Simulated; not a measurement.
# NaMgBr3 (model cell, started as cubic perovskite with Mg in the octahedra): a soft mode frozen in, part 3 of 3

Which phase does NaMgBr3 (model cell, started as cubic perovskite with Mg in the octahedra) fall into along its unstable mode, and how much energy does it gain?

DFT PBE, scalar-relativistic, plane waves, PAW.

So far. Step 5 (Energy along the mode, all amplitudes (two of the runs …): The lowest of the steps tried is the last one, at 0.6 Å, 13.7 meV/atom below the parent; the bottom of the well need not coincide with a step. Step 7 (The new phase in its own primitive cell): The largest force component left is 0.95 meV/Å and the pressure is 0.002 GPa, within the tolerances set. The cell now holds 30.80 Å³/atom. The relaxed cell has a = 7.574, c = 10.739 Å (conventional setting).

The structure was built from a prototype and need not be the compound's stable phase.

## Step 8: Modes of the new phase

A relaxed structure may still be a saddle point, so its zone-centre modes are computed. The response to a homogeneous field gives the Born charges and the dielectric tensor.

Input file input.yaml:

```yaml
crystal:
  lattice:
    - [-3.7870365015, 3.7870365015, 5.369413227]
    - [3.7870365015, -3.7870365015, 5.369413227]
    - [3.7870365015, 3.7870365015, -5.369413227]
  atoms:
    - { symbol: Na, position: [0.6671589856, 0.6671589856, 0.0] }
    - { symbol: Na, position: [0.3328410144, 0.3328410144, 0.0] }
    - { symbol: Mg, position: [0.0, 0.5, 0.5] }
    - { symbol: Mg, position: [0.5, 0.0, 0.5] }
    - { symbol: Br, position: [0.2595421371, 0.2595421371, 0.5190842742] }
    - { symbol: Br, position: [0.7404578629, 0.7404578629, 0.4809157258] }
    - { symbol: Br, position: [0.25, 0.75, 0.5] }
    - { symbol: Br, position: [0.75, 0.25, 0.5] }
    - { symbol: Br, position: [0.2595421371, 0.7404578629, 0.0] }
    - { symbol: Br, position: [0.7404578629, 0.2595421371, 0.0] }
kpoints:
  mp_grid: { grid: [4, 4, 4] }
hamiltonian:
  xc: pbe
scf:
  occupations: { method: fixed }
output:
  eigenvalues: true
phonons:
  method: dfpt
  dielectric: true
  rigid_motions: translations
```

Run with:

```bash
$ dft run input.yaml --threads 4 --pin off --max-ram 14336MiB --backend cpu --events-out ev --progress --plain --runs-dir out
```

Numbers of over 12 decimals in the logs are rounded to 6 here.

The log of the run:

```text
[...]
Crystal: 10 atoms, lattice volume = 308.025 Å³
Basis set: ecut = 420 eV, 5985 PW (Γ), exchange–correlation on 108×108×108 points (8 copies of the dense FFT grid, shifted against one another)
Bands: 50, of which v1, the nominal top of the filled ones, is band 40 counted from 1 (39 counted from 0)
Symmetry: 16 space group operations
k-points: 36 of 64 (irreducible under 1 space group operation, time reversal used)
[...]
SCF iter   1: F=—  HF=-23533.451427 eV  |F-HF|=—  |Δ(HF+E_count)|=         —  Δρ=6.41e-4  dr2=2.76e-3  ethr=1.77e-3  ⟨swp⟩=6.9  Hψ=7084  notcnv=0  defer=262
[...]
SCF iter   9: F=-23533.451651 eV  HF=-23533.451651 eV  |F-HF|=3.64e-12  |Δ(HF+E_count)|=  3.27e-10  Δρ=3.83e-8  dr2=5.13e-12  ethr=1.00e-12  ⟨swp⟩=21.8  Hψ=14428  notcnv=0
SCF 1 converged in 9 iterations: F = -23533.451651 eV  dr2 = 5.13e-12
[...]
NSCF: frozen V_eff on 3 k-points
DFPT response loops at Γ: preconditioner auto → none (the input reference at scf.mixing.eps_inf says where Resta's filter doesn't serve); β = 0.50; Broyden in place of MSR1
── the response to a field inside a basis, on 4×4×4 k-points: an SCF that follows is theirs, and a resumed run solves both again ──
Bands: 41, of which v1, the nominal top of the filled ones, is band 40 counted from 1 (39 counted from 0)
k-points: 11 of 64
[...]
Eigensolver: Dense (11 Hₖ)
SCF iter   1: F=—  HF=-23533.248774 eV  |F-HF|=—  |Δ(HF+E_count)|=         —  Δρ=1.95e-4  dr2=9.20e-5  ethr=1.00e-1
[...]
SCF iter   4: F=-23533.248872 eV  HF=-23533.248872 eV  |F-HF|=1.06e-7  |Δ(HF+E_count)|=   4.92e-7  Δρ=4.39e-6  dr2=8.69e-8  ethr=7.10e-10
SCF 1 converged in 4 iterations: F = -23533.248872 eV  dr2 = 8.69e-8
[...]
SCF converged after 9 iterations
Free energy (F): -23533.451651 eV
[...]
Internal energy: -23533.451651 eV  (E = F + TS)
E sigma→0 (E₀):  -23533.451651 eV
Fermi energy:    1.650829 eV
[...]
--- Band table (eV; the first three rows and the last of 36) ---
  k-point 0: bands = [... 36 lower, 1.1653, 1.4180, 1.6508, 1.6508, 4.2470, 5.2747, 6.0319, 7.4167, ... 6 higher]
  k-point 1: bands = [... 36 lower, 1.0562, 1.1612, 1.2779, 1.6463, 5.1988, 5.8946, 6.4997, 7.8356, ... 6 higher]
  k-point 2: bands = [... 36 lower, 0.7463, 0.9585, 1.1643, 1.6414, 6.4463, 6.9996, 7.2836, 7.5726, ... 6 higher]
  k-point 35: bands = [... 36 lower, 0.6397, 0.8288, 0.8288, 1.4085, 6.4384, 7.0145, 7.1900, 7.3138, ... 6 higher]
--- Phonons (Γ-DFPT): 9 representative perturbations + reference, on 36 of 64 k-points (Σ response iterations 28) ---
  k mesh reduced under 1 symmetry operation, with k and −k counted as one. Each operation leaves every solved perturbation unchanged. A smaller set is not considered because the run solves the response to a homogeneous field
  ASR residual: 5.158e-5 → 0.000e0 eV/Å²; symmetrization residual: 4.955e-6 eV/Å²
  ASR residual per site (eV/Å²): 3.50e-5 3.50e-5 5.16e-5 5.16e-5 1.66e-5 1.66e-5 2.23e-5 2.23e-5 1.66e-5 1.66e-5
  Γ frequencies (cm⁻¹): -52.51 -52.51 -31.12 -18.77 -18.77 0.00 0.00 0.00 44.70 45.77 45.77 67.54 67.54 71.73 78.77 82.04 82.04 87.47 87.47 91.70 95.02 95.34 111.04 175.94 178.49 189.27 189.27 237.76 250.36 250.36
  ε∞ (high-frequency dielectric tensor):
        3.062120     0.000000     0.000000
        0.000000     3.062120    -0.000000
        0.000000    -0.000000     3.039865
  softest optical mode at Γ: -52.51 cm⁻¹; the repairs (sum rule, projections) moved no ω² at Γ by more than (1.53 cm⁻¹)²
  Born effective charges Z* (e; rows j = field, columns β = displacement):
    site 0:
         1.27356    0.00000    0.00000
        -0.00000    1.27356    0.00000
        -0.00000   -0.00000    1.12948
    site 1:
         1.27356    0.00000    0.00000
        -0.00000    1.27356    0.00000
        -0.00000   -0.00000    1.12948
    site 2:
         2.18399   -0.00000    0.00000
        -0.00000    2.70133   -0.00000
        -0.00000   -0.00000    2.49113
    site 3:
         2.70133    0.00000    0.00000
        -0.00000    2.18399    0.00000
        -0.00000   -0.00000    2.49113
    site 4:
        -1.45795    0.60420    0.00000
         0.60420   -1.45795    0.00000
         0.00000    0.00000   -0.72039
    site 5:
        -1.45795    0.60420   -0.00000
         0.60420   -1.45795    0.00000
        -0.00000   -0.00000   -0.72039
    site 6:
        -0.80032    0.00000    0.00000
        -0.00000   -0.80032   -0.00000
         0.00000    0.00000   -2.17982
    site 7:
        -0.80032    0.00000    0.00000
        -0.00000   -0.80032   -0.00000
        -0.00000    0.00000   -2.17982
    site 8:
        -1.45795   -0.60420    0.00000
        -0.60420   -1.45795   -0.00000
         0.00000   -0.00000   -0.72039
    site 9:
        -1.45795   -0.60420   -0.00000
        -0.60420   -1.45795    0.00000
         0.00000   -0.00000   -0.72039
  Z* charge neutrality: 1.651e-2 e pre-enforcement
  solved inside a basis spanned on kpoints, on 4×4×4 k-points, its susceptibility summed on 6×6×6: ε∞ is read to err by 1.8e-2, Z* by 2.5e-2 e (field_mesh: kpoints solves on kpoints); Z* is corrected for what the basis lacks
  optical modes at Γ without the LO–TO term, one row a degenerate level:
      ω (cm⁻¹)  modes    IR ((D/Å)²/amu)
        -52.51      2             0.0000
        -31.12      1             0.0000
        -18.77      2             4.4358
         44.70      1             0.0000
         45.77      2             0.0000
         67.54      2             3.6083
         71.73      1             1.1809
[...]
optical modes at Γ + LO–TO along q̂ = [1.0000, 0.0000, 0.0000]:
      ω (cm⁻¹)  modes    IR ((D/Å)²/amu)
[...]
optical modes at Γ + LO–TO along q̂ = [0.0000, 1.0000, 0.0000]:
      ω (cm⁻¹)  modes    IR ((D/Å)²/amu)
[...]
optical modes at Γ + LO–TO along q̂ = [0.0000, 0.0000, 1.0000]:
      ω (cm⁻¹)  modes    IR ((D/Å)²/amu)
[...]
82.04      2             0.0000
         87.47      2             4.6412
         91.70      1             0.0000
         95.02      1             0.0000
         95.34      1             0.0000
        109.24      1             0.9205
        111.04      1             0.0000
        178.49      1             0.0000
        189.27      2            22.8959
        237.76      1             0.0000
        250.36      2             0.3307
        255.59      1            16.7599
```

Wall time 3.5 min (4 threads of Arm Neoverse V2, shared host); peak memory 2.5 GiB.

Numbers from this step:

```
sum-rule residual before enforcement                    : 5.16e-5 eV/Å²
miss of the charge sum rule                             : 0.01651 e
estimated error of the dielectric tensor                : 0.01776
estimated error of the Born charges                     : 0.02547 e
point group                                             : 4/mmm
highest optical mode at the zone centre (no LO-TO term) : 250.4 cm⁻¹
lowest optical zone-centre mode                         : -52.51 cm⁻¹
mean high-frequency dielectric constant                 : 3.055
largest Born charge (third of the trace)                : 2.459 e
top of the zone-centre spectrum with the field          : 266.2 cm⁻¹
```

Without the LO-TO term. Patterns of degenerate modes are one choice out of their space. The modes at Γ (shares of kinetic energy by element, %) (negative means imaginary):

| mode | frequency (cm⁻¹) | symmetry | Na % | Mg % | Br % |
| --- | --- | --- | --- | --- | --- |
| 1 | -52.5 | Eg | 17 | 0 | 83 |
| 2 | -52.5 | Eg | 17 | 0 | 83 |
| 3 | -31.1 | B2g | 0 | 0 | 100 |
| 4 | -18.8 | Eu | 43 | 1 | 56 |
| 5 | -18.8 | Eu | 43 | 1 | 56 |
| 6 | 0.0 | acoustic | 8 | 8 | 84 |
| 7 | 0.0 | acoustic | 8 | 8 | 84 |
| 8 | 0.0 | acoustic | 8 | 8 | 84 |
| 9 | 44.7 | B1u | 0 | 0 | 100 |
| 10 | 45.8 | Eg | 80 | 0 | 20 |
| 11 | 45.8 | Eg | 80 | 0 | 20 |
| 12 | 67.5 | Eu | 46 | 2 | 51 |
| 13 | 67.5 | Eu | 46 | 2 | 51 |
| 14 | 71.7 | A2u | 82 | 7 | 11 |
| 15 | 78.8 | A2u | 10 | 32 | 58 |
| 16 | 82.0 | Eg | 3 | 0 | 97 |
| 17 | 82.0 | Eg | 3 | 0 | 97 |
| 18 | 87.5 | Eu | 0 | 33 | 66 |
| 19 | 87.5 | Eu | 0 | 33 | 66 |
| 20 | 91.7 | B1g | 0 | 0 | 100 |
| 21 | 95.0 | A1g | 5 | 0 | 95 |
| 22 | 95.3 | A2g | 0 | 0 | 100 |
| 23 | 111.0 | A1g | 95 | 0 | 5 |
| 24 | 175.9 | A2u | 0 | 52 | 48 |
| 25 | 178.5 | B1g | 0 | 0 | 100 |
| 26 | 189.3 | Eu | 0 | 57 | 43 |
| 27 | 189.3 | Eu | 0 | 57 | 43 |
| 28 | 237.8 | B2u | 0 | 100 | 0 |
| 29 | 250.4 | Eu | 2 | 98 | 0 |
| 30 | 250.4 | Eu | 2 | 98 | 0 |

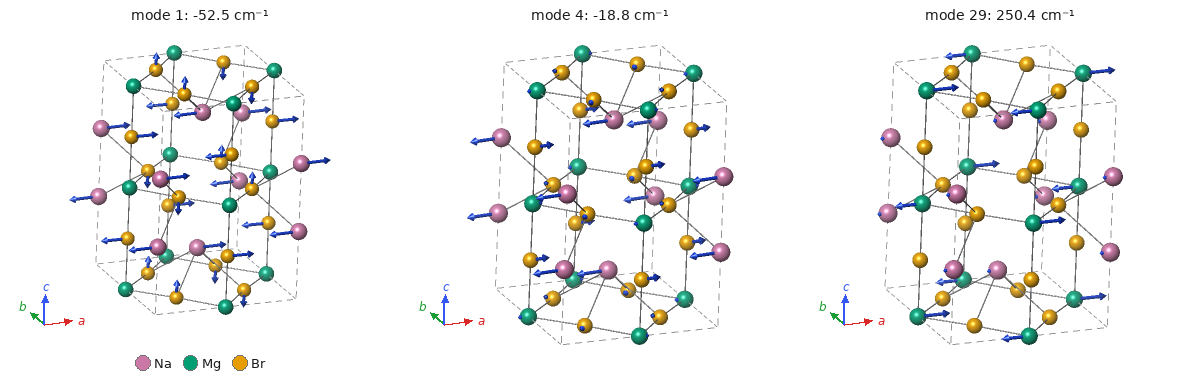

Displacement patterns of modes 1, 4 and 29 at Γ; arrows are exaggerated. Some periodic images of atoms are drawn too.

Optical modes at the zone centre, without and with the macroscopic field of the longitudinal modes; each column is sorted by frequency, so a row need not hold one and the same mode. Modes with and without the field, by row:

| rank among optical modes | no field (cm⁻¹) | q along (1, 0, 0) (cm⁻¹) | q along (0, 0, 1) (cm⁻¹) |
| --- | --- | --- | --- |
| 1 | -52.5 | -52.5 | -52.5 |
| 2 | -52.5 | -52.5 | -52.5 |
| 3 | -31.1 | -31.1 | -31.1 |
| 4 | -18.8 | -18.8 | -18.8 |
| 5 | -18.8 | 31.8 | -18.8 |
| 6 | 44.7 | 44.7 | 44.7 |
| 7 | 45.8 | 45.8 | 45.8 |
| 8 | 45.8 | 45.8 | 45.8 |
| 9 | 67.5 | 67.5 | 67.5 |
| 10 | 67.5 | 71.7 | 67.5 |
| 11 | 71.7 | 75.3 | 73 |
| 12 | 78.8 | 78.8 | 82 |
| 13 | 82 | 82 | 82 |
| 14 | 82 | 82 | 87.5 |
| 15 | 87.5 | 87.5 | 87.5 |
| 16 | 87.5 | 91.7 | 91.7 |
| 17 | 91.7 | 95 | 95 |
| 18 | 95 | 95.3 | 95.3 |
| 19 | 95.3 | 110.3 | 109.2 |
| 20 | 111 | 111 | 111 |
| 21 | 175.9 | 175.9 | 178.5 |
| 22 | 178.5 | 178.5 | 189.3 |
| 23 | 189.3 | 189.3 | 189.3 |
| 24 | 189.3 | 237.8 | 237.8 |
| 25 | 237.8 | 247.6 | 250.4 |
| 26 | 250.4 | 250.4 | 250.4 |
| 27 | 250.4 | 266.2 | 255.6 |

Born charge (rows field, columns displacement) (e), principal values of the symmetric part by kind of site:

| atom | atoms with these values | low | middle | high | mean |
| --- | --- | --- | --- | --- | --- |
| Na1 | 2 | 1.13 | 1.27 | 1.27 | 1.23 |
| Mg3 | 2 | 2.18 | 2.49 | 2.70 | 2.46 |
| Br5 | 4 | -2.06 | -0.85 | -0.72 | -1.21 |
| Br7 | 2 | -2.18 | -0.80 | -0.80 | -1.26 |

In full for Br7:

```
-0.80  0.00  0.00
 0.00 -0.80  0.00
 0.00  0.00 -2.18
```

High-frequency dielectric tensor:

```
3.06 0.00 0.00
0.00 3.06 0.00
0.00 0.00 3.04
```

Transverse modes; imaginary modes are left out. Lines of the infrared spectrum (strongest = 100):

| position (cm⁻¹) | lines merged | relative intensity |
| --- | --- | --- |
| 45 | 1 | 0.0 |
| 46 | 1 | 0.0 |
| 68 | 1 | 16 |
| 72 | 1 | 5.2 |
| 79 | 1 | 22 |
| 82 | 1 | 0.0 |
| 88 | 1 | 20 |
| 92 | 1 | 0.0 |
| 95 | 2 | 0.0 |
| 111 | 1 | 0.0 |
| 176 | 1 | 50 |
| 178 | 1 | 0.0 |
| 189 | 1 | 100 |
| 238 | 1 | 0.0 |
| 250 | 1 | 1.4 |

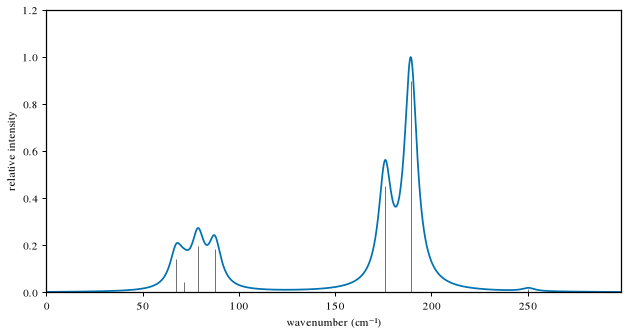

The infrared spectrum, broadened with Lorentzians of width 8 cm⁻¹; bars mark the lines.

Before it was imposed, the acoustic sum rule was missed by 5.2e-5 eV/Å² and the charge sum rule by 0.017 e. Small misses are needed for a sound result but don't prove that mesh and cutoff are converged. The lowest optical mode is imaginary, 52.5i cm⁻¹, so the energy falls along it.

## Step 9: Summary of results

```
unstable mode of the parent                                                      : q = (-0.5, -0.5, -0.5), 74i cm⁻¹
depth at the lowest point sampled                                                : 13.7 meV/atom
largest atomic shift at that point                                               : 0.6 Å
space group reached (within 0.01 Å)                                              : I4/mmm
energy gained over the parent (first relaxation, on the mesh of the frozen mode) : 19.9 meV/atom
volume per atom, phase reached                                                   : 30.8 Å³
gap on the k-mesh, phase reached                                                 : 2.60 eV
lowest optical zone-centre mode, phase reached                                   : -52.5 cm⁻¹
highest optical mode at the zone centre (no LO-TO term), phase reached           : 250 cm⁻¹
```

Along this mode the structure falls into I4/mmm, 19.9 meV/atom below the parent. At the parent's cell the well is 13.69 meV/atom deep on the steps tried, with its lowest point at a shift of 0.6 Å. That is the last step tried, so the steps alone don't bracket the bottom of the well. Relaxing atoms and cell changes the gain by +6.16 meV/atom against the lowest step (energies at zero smearing). The new phase still has an imaginary mode at the zone centre of its cell, so it is a saddle point on the way to a lower structure. Of the 9 patterns followed to their end from this parent, this one ends 76.7 meV/atom above the lowest, Imma. Another end point lies within 1 meV/atom; how such a difference moves with mesh and cutoff was not tested. Each path keeps the symmetry of its pattern, so a lower phase may lie along a pattern not tried. The starting cell was built on a prototype and not taken from a measurement, so the phase need not exist.

[Logs are printed without paths, hosts, clocks, repeated set-up lines and the standing remarks that a program may print on its own settings, such as how far it seeks lower states.]

[Hosts, paths, dates, database ids (printed as entryN), source tags and the programs' standing remarks are cut or masked in the printed files.]
